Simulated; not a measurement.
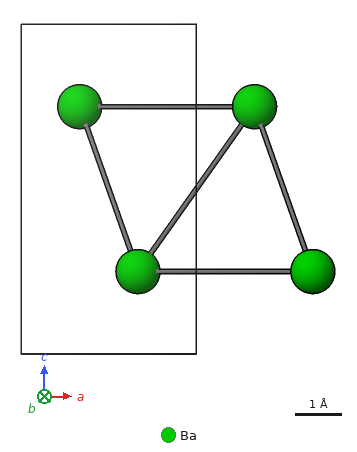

This is the input geometry for a relaxation of crystalline Ba (built on the hcp type). Style: ball-and-stick. Shown: the cell of the calculation, repeated 2 × 1 × 1 with one cell outlined, along the b axis.

These are results of an electronic-structure code, DFT PBE, scalar-relativistic, plane waves, PAW, not measurements.

The input:
```yaml
crystal:
  lattice:
    - [4.4720009691, 0.0, 0.0]
    - [-2.2360004845, 3.872866445, 0.0]
    - [0.0, 0.0, 7.3042682495]
  atoms:
    - { symbol: Ba, position: [0.3333333333, 0.6666666667, 0.75] }
    - { symbol: Ba, position: [0.6666666667, 0.3333333333, 0.25] }
basis:
  ecutwfc: 600
  ecutrho_ratio: 5
kpoints:
  mp_grid: { grid: [12, 12, 6] }
hamiltonian:
  xc: pbe
scf:
  occupations: { method: gaussian, width: 0.05 }
output:
  forces: true
  stress: true
  eigenvalues: true
relax:
  f_tol: 0.01
  max_steps: 60
  cell: { stress_tol: 0.04 }
```

> Predict the outcome.

No atom moves by more than 0.005 Å relative to the cell. The drawn cell changes as follows: a = b 4.472 → 4.468 Å (−0.1 %), c 7.304 → 7.343 Å (+0.5 %); the volume changes by +0.4 %. Some distances before and after: Ba1–Ba2 4.473 → 4.487 Å. The space group stays P6_3/mmc (No. 194). The energy falls by 0.1 meV per atom in 2 accepted moves (3 points after the start). All forces vanish by symmetry, so only the cell relaxes. Pressure: 0.03 GPa at the start and 0.00 GPa at the end. At 1 point the geometry stayed and the basis and grid were re-selected for the new cell (energy shift of less than 0.05 meV per atom at most each time).

Final geometry:

```
CELL_PARAMETERS angstrom
4.46815 0.00000 0.00000
-2.23407 3.86953 0.00000
0.00000 0.00000 7.34256
ATOMIC_POSITIONS crystal
Ba 0.33333 0.66667 0.75000
Ba 0.66667 0.33333 0.25000
```

Timing: the PBE cell relaxation behind this (2 atoms in its input) needed 17 s on 2 threads (processor not recorded). The program was a development build.
